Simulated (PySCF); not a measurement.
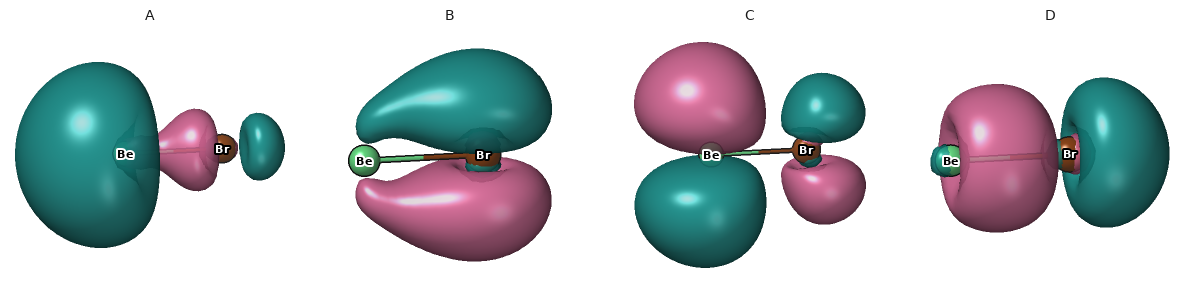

Figure. BeBr (charge +1). Four frontier orbitals, each drawn at the value that holds 80 % of its norm (teal and pink are the two phases), in no order; of a degenerate pair one member is drawn.

Method: PBE0/cc-pVDZ(-PP), non-relativistic Hamiltonian with scalar-relativistic core potentials where named, at a bond length of 1.878 Å (PySCF).

**Name the orbitals and rank them from lowest to highest energy.**

Orbital D: σ, occupied, −17.26 eV; mainly on Br (70 %).
Orbital B: π, occupied, −15.01 eV; mainly on Br (85 %).
Orbital A: σ, empty, −10.34 eV; mainly on Be (95 %).
Orbital C: π, empty, −7.29 eV; mainly on Be (90 %).
